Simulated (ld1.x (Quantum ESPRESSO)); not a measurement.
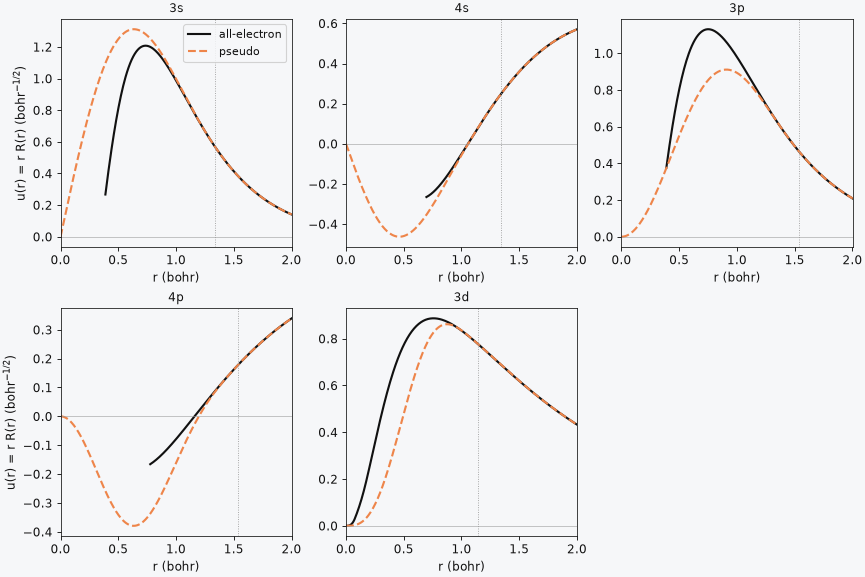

Fig. 1: All-electron valence functions (solid) with their pseudo partners (dashed). Dotted lines mark the matching radii. The innermost oscillations of some all-electron curves aren't drawn. Pseudo-waves: 3s has no node; 4s has a node at about 1.1 bohr; 3p has no node; 4p has a node at about 1.2 bohr; 3d has no node. A node in 4s and 4p is allowed, since a lower shell of the same l is also in the valence. The p channel couldn't be tested for ghost states or cutoffs, since the overlap operator isn't positive definite there.

# Pseudopotential generation: Mn (part 1 of 2)

Manganese (Mn, Z = 25), core [Ne], reference valence 3s2 3p6 3d5 4s2 4p0, valence charge 15. Computed at this level: PAW potential, LDA (PZ), scalar-relativistic, made with ld1.x (Quantum ESPRESSO) 7.5.

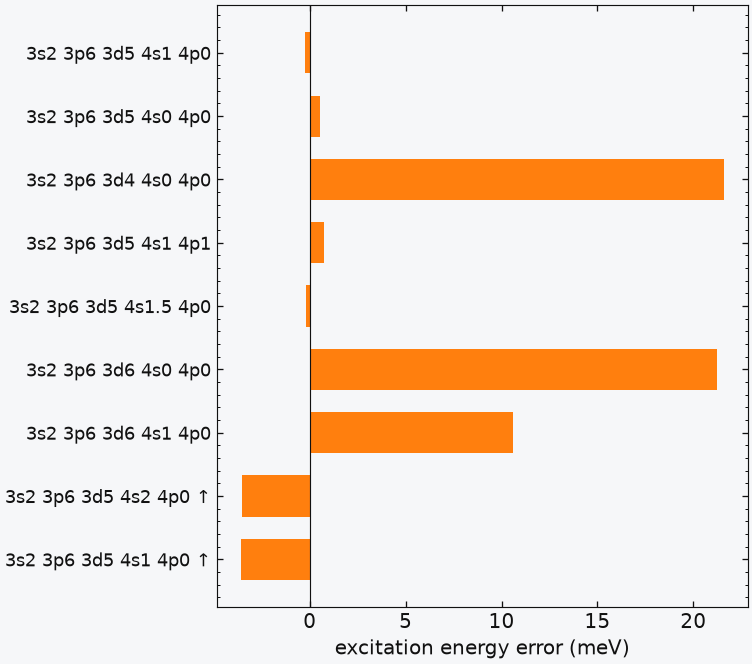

Fig. 2: Errors, all-electron minus pseudo, of the energies of valence configurations relative to the unpolarised reference 3s2 3p6 3d5 4s2 4p0. An arrow marks spin-polarised runs filled by Hund’s rule.

- Worst configuration: 3s2 3p6 3d4 4s0 4p0 (charge +3): the error is +22 meV on an all-electron energy of +57.34 eV relative to the reference, or 0.038 %.
- Errors in meV: 3s2 3p6 3d5 4s1 4p0: -0.2; 3s2 3p6 3d5 4s0 4p0: +0.5; 3s2 3p6 3d4 4s0 4p0: +22; 3s2 3p6 3d5 4s1 4p1: +0.7; 3s2 3p6 3d5 4s1.5 4p0: -0.2; 3s2 3p6 3d6 4s0 4p0: +21; 3s2 3p6 3d6 4s1 4p0: +11; 3s2 3p6 3d5 4s2 4p0 ↑: -3.5; 3s2 3p6 3d5 4s1 4p0 ↑: -3.6. The potential isn't sound: its overlap operator has a negative eigenvalue, -1.

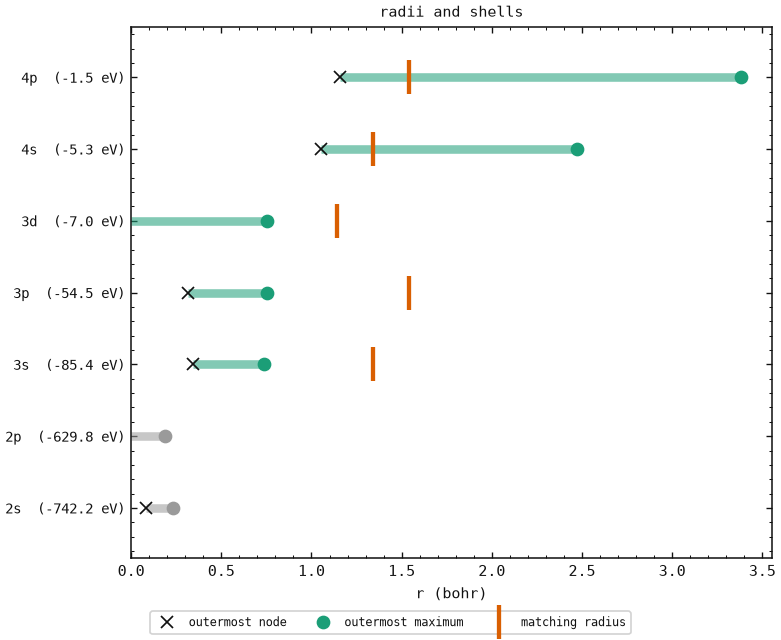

Fig. 3: Outer shells of the all-electron reference atom: each bar runs from the outermost node (or the nucleus) to the outermost maximum of u(r); the tick is the radius chosen for the pseudo-wave. Shells without a tick have no pseudo-wave of their own. Levels, nodes and maxima are from ld1.x, scalar-relativistic.

- Radii against the shells: 3s: 1.34 bohr, outside the maximum; 3p: 1.54 bohr, outside the maximum; 3d: 1.14 bohr, outside the maximum; 4s: 1.34 bohr, between node and maximum; 4p: 1.54 bohr, between node and maximum.

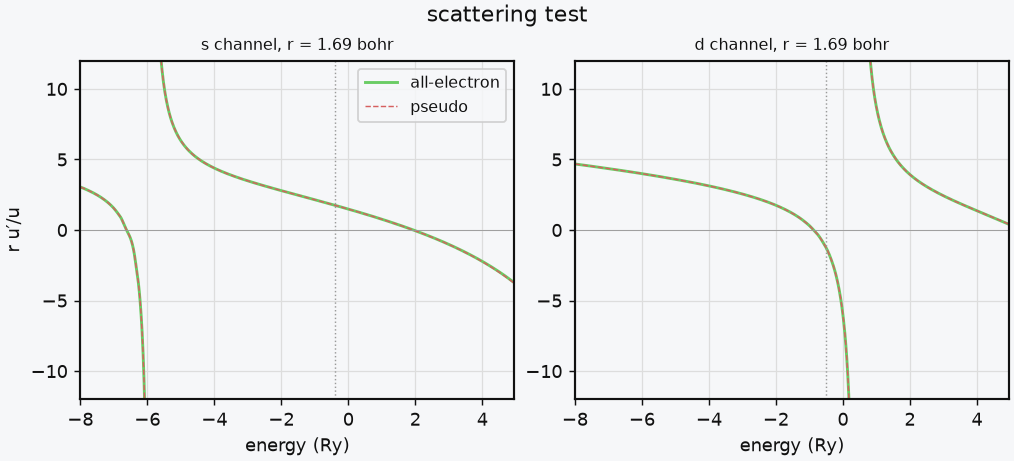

Fig. 4: Logarithmic derivatives r u′/u at the test radius against energy, all-electron atom (solid) and pseudo-atom (dashed). Here u = r R(r). The dotted line marks the reference energy of the channel. Not drawn: p: not judged.

- Zeros of the logarithmic derivative: s: all-electron -6.6 and 1.9 Ry, pseudo -6.6 and 1.9 Ry; d: all-electron -0.9 Ry, pseudo -0.9 Ry.
- Poles, where the radial function vanishes at the test radius: s: all-electron at -5.9 Ry, pseudo at -5.9 Ry; d: all-electron at 0.4 Ry, pseudo at 0.4 Ry.

Input and output of the run follow.

**Input file**
```
 &input
   title='Mn', zed=25., rel=1, dft='PZ', iswitch=3,
   config='[Ar] 3d5 4s2 4p0',
   nld=3, rlderiv=1.70, eminld=-8.0, emaxld=5.0, deld=0.04
 /
 &inputp
   pseudotype=3, lpaw=.true., tm=.true., lloc=-2, rcloc=0.90,
   nlcc=.true.,
   which_augfun='BESSEL', rmatch_augfun=1.00,
   file_pseudopw='Mn.UPF', file_wfcaegen='ae.wfc', file_wfcncgen='nc.wfc', file_beta='beta', file_chi='chi', file_wfcusgen='us.wfc'
 /
6
3S  1  0   2.00   0.00  1.14  1.34  0.0
4S  2  0   2.00   0.00  1.14  1.34  0.0
3P  2  1   6.00   0.00  1.24  1.54  0.0
4P  3  1   0.00   0.00  1.24  1.54  0.0
3D  3  2   5.00   0.00  1.10  1.14  0.0
3D  3  2   0.00   0.05  1.10  1.14  0.0
 &test
   configts(1)='3s2 3p6 3d5 4s2 4p0'
 /
```

**Input of the test run**
```
 &input
   title='Mn', zed=25., rel=1, dft='PZ', iswitch=2,
   config='[Ar] 3d5 4s2 4p0'
 /
 &test
   file_pseudo='Mn.UPF', nconf=10,
   configts(1)='3s2 3p6 3d5 4s2 4p0',
   configts(2)='3s2 3p6 3d5 4s1 4p0',
   configts(3)='3s2 3p6 3d5 4s0 4p0',
   configts(4)='3s2 3p6 3d4 4s0 4p0',
   configts(5)='3s2 3p6 3d5 4s1 4p1',
   configts(6)='3s2 3p6 3d5 4s1.5 4p0',
   configts(7)='3s2 3p6 3d6 4s0 4p0',
   configts(8)='3s2 3p6 3d6 4s1 4p0',
   configts(9)='3s2 3p6 3d5 4s2 4p0', lsdts(9)=1,
   configts(10)='3s2 3p6 3d5 4s1 4p0', lsdts(10)=1
 /
```

Launched with:
```bash
ld1.x < Mn.in > Mn.out
```

**Log**
```
     Program LD1 v.7.5
     --------------------------- All-electron run ----------------------------

     Mn
     scalar relativistic calculation

     atomic number is 25.00
     dft =PZ   lsd =0 sic =0 latt =0  beta=0.20 tr2=1.0E-14
     Exchange-correlation= PZ
                           (   1   1   0   0   0   0   0)
     mesh =1187 r(mesh) = 100.09544 a.u. xmin = -7.00 dx = 0.01250
     1 Ry =  13.60569312 eV, c = 137.03599908

     n l     nl                  e(Ry)          e(Ha)          e(eV)
     1 0     1S 1( 2.00)      -471.4664      -235.7332     -6414.6273
     2 0     2S 1( 2.00)       -54.5516       -27.2758      -742.2125
     2 1     2P 1( 6.00)       -46.2877       -23.1439      -629.7768
     3 0     3S 1( 2.00)        -6.2771        -3.1385       -85.4037
     3 1     3P 1( 6.00)        -4.0047        -2.0023       -54.4860
     3 2     3D 1( 5.00)        -0.5150        -0.2575        -7.0071
     4 0     4S 1( 2.00)        -0.3888        -0.1944        -5.2896
     4 1     4P 1( 0.00)        -0.1084        -0.0542        -1.4746

     final scf error:  1.1E-15 reached in  31 iterations

     Etot =   -2312.275944 Ry,   -1156.137972 Ha,  -31460.116915 eV

     Ekin =    2336.663767 Ry,    1168.331883 Ha,   31791.930143 eV
     Encl =   -5524.260032 Ry,   -2762.130016 Ha,  -75161.386723 eV
     Eh   =     974.761691 Ry,     487.380845 Ha,   13262.308435 eV
     Exc  =     -99.441370 Ry,     -49.720685 Ha,   -1352.968769 eV

     normalization and overlap integrals

     s(1S/1S) =  1.000000  <r> =   0.0610  <r2> =    0.0050  r(max) =   0.0400
     s(2S/2S) =  1.000000  <r> =   0.2801  <r2> =    0.0927  r(max) =   0.2331
     s(2P/2P) =  1.000000  <r> =   0.2474  <r2> =    0.0753  r(max) =   0.1885
     s(3S/3S) =  1.000000  <r> =   0.8532  <r2> =    0.8413  r(max) =   0.7361
     s(3P/3P) =  1.000000  <r> =   0.9054  <r2> =    0.9685  r(max) =   0.7547
     s(3D/3D) =  1.000000  <r> =   1.2227  <r2> =    2.0248  r(max) =   0.7547
     s(4S/4S) =  1.000000  <r> =   3.0681  <r2> =   10.9382  r(max) =   2.4747
     s(4P/4P) =  1.000000  <r> =   4.4023  <r2> =   23.1554  r(max) =   3.3825

     ------------------------ End of All-electron run ------------------------

     --------------------- Generating PAW atomic setup --------------------

      Generating local potential from pseudized AE potential:
      Matching radius rcloc =   0.9000
      Enforcing V''(0)=0 (lloc=-2)

      Local pseudo, rcloc= 0.910 Estimated cut-off energy=    37.49 Ry

      Computing core charge for nlcc:

       r > 0.42 : true rho core
       r < 0.42 : rho core = a sin(br)/r    a=  40.11  b=   6.30

      Integrated core pseudo-charge :   3.59
      Wfc-us  3S rcutus= 1.325  Estimated cut-off energy=    30.34 Ry
      Wfc-us  4S rcutus= 1.325  Estimated cut-off energy=    60.89 Ry
      Wfc-us  3P rcutus= 1.539  Estimated cut-off energy=    35.72 Ry
      Wfc-us  4P rcutus= 1.539  Estimated cut-off energy=    67.19 Ry
      Wfc-us  3D rcutus= 1.140  Estimated cut-off energy=    87.40 Ry
      Wfc-us  3D rcutus= 1.140  Estimated cut-off energy=    89.64 Ry

     Required augmentation: BESSEL   radius:    1.000000
     Suggested rho cutoff for augmentation:  98.08 Ry

     Estimated PAW energy = -281.449261 Ryd

     The PAW screened D coefficients
     8.26954     3.20756     0.00000     0.00000     0.00000     0.00000
     3.20756     1.06729     0.00000     0.00000     0.00000     0.00000
     0.00000     0.00000    -1.39279     0.48515     0.00000     0.00000
     0.00000     0.00000     0.48515     0.06090     0.00000     0.00000
     0.00000     0.00000     0.00000     0.00000    -1.51338    -1.01830
     0.00000     0.00000     0.00000     0.00000    -1.01830    -0.68289

     The PAW descreened D coefficients (US)
     2.03756     0.06666     0.00000     0.00000     0.00000     0.00000
     0.06666    -0.28777     0.00000     0.00000     0.00000     0.00000
     0.00000     0.00000     5.20857    -0.71996     0.00000     0.00000
     0.00000     0.00000    -0.71996    -1.00653     0.00000     0.00000
     0.00000     0.00000     0.00000     0.00000     1.48826     1.10056
     0.00000     0.00000     0.00000     0.00000     1.10056     0.81194

     ------------------- End of pseudopotential generation -------------------

     --------------------------- All-electron run ----------------------------

     Mn
     scalar relativistic calculation

     atomic number is 25.00
     dft = SLA  PZ   NOGX NOGC   lsd =0 sic =0 latt =0  beta=0.20 tr2=1.0E-14
     Exchange-correlation=  SLA  PZ   NOGX NOGC
                           (   1   1   0   0   0   0   0)
     mesh =1187 r(mesh) = 100.09544 a.u. xmin = -7.00 dx = 0.01250
     1 Ry =  13.60569312 eV, c = 137.03599908

     n l     nl                  e(Ry)          e(Ha)          e(eV)
     1 0     1S 1( 2.00)      -471.4664      -235.7332     -6414.6273
     2 0     2S 1( 2.00)       -54.5516       -27.2758      -742.2125
     2 1     2P 1( 6.00)       -46.2877       -23.1439      -629.7768
     3 0     3S 1( 2.00)        -6.2771        -3.1385       -85.4037
     3 1     3P 1( 6.00)        -4.0047        -2.0023       -54.4860
     3 2     3D 1( 5.00)        -0.5150        -0.2575        -7.0071
     4 0     4S 1( 2.00)        -0.3888        -0.1944        -5.2896
     4 1     4P 1( 0.00)        -0.1084        -0.0542        -1.4746

     final scf error:  1.1E-15 reached in  31 iterations

     Etot =   -2312.275944 Ry,   -1156.137972 Ha,  -31460.116915 eV

     Ekin =    2336.663767 Ry,    1168.331883 Ha,   31791.930143 eV
     Encl =   -5524.260032 Ry,   -2762.130016 Ha,  -75161.386723 eV
     Eh   =     974.761691 Ry,     487.380845 Ha,   13262.308435 eV
     Exc  =     -99.441370 Ry,     -49.720685 Ha,   -1352.968769 eV

     normalization and overlap integrals

     s(1S/1S) =  1.000000  <r> =   0.0610  <r2> =    0.0050  r(max) =   0.0400
     s(2S/2S) =  1.000000  <r> =   0.2801  <r2> =    0.0927  r(max) =   0.2331
     s(2P/2P) =  1.000000  <r> =   0.2474  <r2> =    0.0753  r(max) =   0.1885
     s(3S/3S) =  1.000000  <r> =   0.8532  <r2> =    0.8413  r(max) =   0.7361
     s(3P/3P) =  1.000000  <r> =   0.9054  <r2> =    0.9685  r(max) =   0.7547
     s(3D/3D) =  1.000000  <r> =   1.2227  <r2> =    2.0248  r(max) =   0.7547
     s(4S/4S) =  1.000000  <r> =   3.0681  <r2> =   10.9382  r(max) =   2.4747
     s(4P/4P) =  1.000000  <r> =   4.4023  <r2> =   23.1554  r(max) =   3.3825

     ------------------------ End of All-electron run ------------------------

     Computing logarithmic derivative in   1.69028
     Computing logarithmic derivative in   1.69028
     Computing the partial wave expansion
     R is outside the sphere for l=    0 j= 0.00
     R is outside the sphere for l=    0 j= 0.00
     R is outside the sphere for l=    1 j= 0.00
     R is outside the sphere for l=    1 j= 0.00
     R is outside the sphere for l=    2 j= 0.00
     R is outside the sphere for l=    2 j= 0.00

     ---------------------- Testing the pseudopotential ----------------------

     Mn
     scalar relativistic calculation

     atomic number is 25.00   valence charge is 15.00
     dft = SLA  PZ   NOGX NOGC   lsd =0 sic =0 latt =0  beta=0.20 tr2=1.0E-14
     mesh =1187 r(mesh) = 100.09544 xmin = -7.00 dx = 0.01250

     n l     nl             e AE (Ry)        e PS (Ry)    De AE-PS (Ry)
     1 0     3S   1( 2.00)       -6.27706       -6.27702       -0.00004
     2 1     3P   1( 6.00)       -4.00465       -4.00460       -0.00005
     3 2     3D   1( 5.00)       -0.51502       -0.51498       -0.00003
     2 0     4S   1( 2.00)       -0.38878       -0.38877       -0.00001
     3 1     4P   1( 0.00)       -0.10838       -0.10838       -0.00000

     eps = 3.0E-15  iter =  7

     Etot =   -2312.275944 Ry,   -1156.137972 Ha,  -31460.116915 eV
     Etotps =  -281.449191 Ry,    -140.724596 Ha,   -3829.311324 eV

     Ekin =     238.737757 Ry,     119.368879 Ha,    3248.192661 eV
     Encl =    -595.894261 Ry,    -297.947130 Ha,   -8107.554443 eV
     Ehrt =     175.148862 Ry,      87.574431 Ha,    2383.021672 eV
     Ecxc =     -99.441550 Ry,     -49.720775 Ha,   -1352.971214 eV
     (Ecc =     -10.945456 Ry,      -5.472728 Ha,    -148.920510 eV)

     ---------------------- End of pseudopotential test ----------------------
```

**Output of the test run (extracts)**
```
     ---------------------- Testing the pseudopotential ----------------------

     Mn
     scalar relativistic calculation

     atomic number is 25.00   valence charge is 15.00
     dft =SLA  PZ   NOGX NOGC   lsd =0 sic =0 latt =0  beta=0.20 tr2=1.0E-14
     mesh =1187 r(mesh) = 100.09544 xmin = -7.00 dx = 0.01250

     n l     nl             e AE (Ry)        e PS (Ry)    De AE-PS (Ry)
     1 0     3S   1( 2.00)       -6.27706       -6.27702       -0.00004
     2 1     3P   1( 6.00)       -4.00465       -4.00460       -0.00005
     3 2     3D   1( 5.00)       -0.51502       -0.51498       -0.00003
     2 0     4S   1( 2.00)       -0.38878       -0.38877       -0.00001
     3 1     4P   1( 0.00)       -0.10838       -0.10838       -0.00000

     eps = 3.0E-15  iter =  7

     Etot =   -2312.275944 Ry,   -1156.137972 Ha,  -31460.116915 eV
     Etotps =  -281.449191 Ry,    -140.724596 Ha,   -3829.311324 eV

     Ekin =     238.737757 Ry,     119.368879 Ha,    3248.192661 eV
     Encl =    -595.894261 Ry,    -297.947130 Ha,   -8107.554443 eV
     Ehrt =     175.148862 Ry,      87.574431 Ha,    2383.021672 eV
     Ecxc =     -99.441550 Ry,     -49.720775 Ha,   -1352.971214 eV
     (Ecc =     -10.945456 Ry,      -5.472728 Ha,    -148.920510 eV)

     ---------------------- End of pseudopotential test ----------------------

     ---------------------- Testing the pseudopotential ----------------------

     Mn
     scalar relativistic calculation

     atomic number is 25.00   valence charge is 15.00
     dft =SLA  PZ   NOGX NOGC   lsd =0 sic =0 latt =0  beta=0.20 tr2=1.0E-14
     mesh =1187 r(mesh) = 100.09544 xmin = -7.00 dx = 0.01250

     n l     nl             e AE (Ry)        e PS (Ry)    De AE-PS (Ry)
     1 0     3S   1( 2.00)       -6.88732       -6.88797        0.00065
     2 1     3P   1( 6.00)       -4.61552       -4.61595        0.00043
     3 2     3D   1( 5.00)       -1.11813       -1.11852        0.00039
     2 0     4S   1( 1.00)       -0.89453       -0.89445       -0.00009
     3 1     4P   1( 0.00)       -0.54353       -0.54361        0.00008

     eps = 5.0E-15  iter =  9

     Etot =   -2311.639903 Ry,   -1155.819951 Ha,  -31451.463127 eV
     Etotps =  -280.813133 Ry,    -140.406566 Ha,   -3820.657307 eV
     dEtot_ae =       0.636042 Ry
     dEtot_ps =       0.636059 Ry,   Delta E=      -0.000017 Ry

     Ekin =     237.865678 Ry,     118.932839 Ha,    3236.327414 eV
     Encl =    -586.001778 Ry,    -293.000889 Ha,   -7972.960357 eV
     Ehrt =     166.375041 Ry,      83.187521 Ha,    2263.647754 eV
     Ecxc =     -99.052074 Ry,     -49.526037 Ha,   -1347.672117 eV
     (Ecc =     -10.945456 Ry,      -5.472728 Ha,    -148.920510 eV)

     ---------------------- End of pseudopotential test ----------------------

     ---------------------- Testing the pseudopotential ----------------------

     Mn
     scalar relativistic calculation

     atomic number is 25.00   valence charge is 15.00
     dft =SLA  PZ   NOGX NOGC   lsd =0 sic =0 latt =0  beta=0.20 tr2=1.0E-14
     mesh =1187 r(mesh) = 100.09544 xmin = -7.00 dx = 0.01250

     n l     nl             e AE (Ry)        e PS (Ry)    De AE-PS (Ry)
     1 0     3S   1( 2.00)       -7.59302       -7.59468        0.00167
     2 1     3P   1( 6.00)       -5.32127       -5.32245        0.00118
     3 2     3D   1( 5.00)       -1.80947       -1.81054        0.00107
     2 0     4S   1( 0.00)       -1.43943       -1.43918       -0.00025
     3 1     4P   1( 0.00)       -1.02222       -1.02265        0.00043

     eps = 6.5E-16  iter = 10

     Etot =   -2310.472970 Ry,   -1155.236485 Ha,  -31435.586200 eV
     Etotps =  -279.646256 Ry,    -139.823128 Ha,   -3804.781137 eV
     dEtot_ae =       1.802974 Ry
     dEtot_ps =       1.802935 Ry,   Delta E=       0.000039 Ry

     Ekin =     236.368382 Ry,     118.184191 Ha,    3215.955672 eV
     Encl =    -574.244346 Ry,    -287.122173 Ha,   -7812.992349 eV
     Ehrt =     156.873239 Ry,      78.436620 Ha,    2134.369154 eV
     Ecxc =     -98.643531 Ry,     -49.321766 Ha,   -1342.113615 eV
     (Ecc =     -10.945456 Ry,      -5.472728 Ha,    -148.920510 eV)

     ---------------------- End of pseudopotential test ----------------------
```

(Continued in part 2.) Outcome of the run: generated, but the overlap operator is not positive, so unusable.

The run behind this took 1.8 s (wall time) on one thread (processor not recorded).
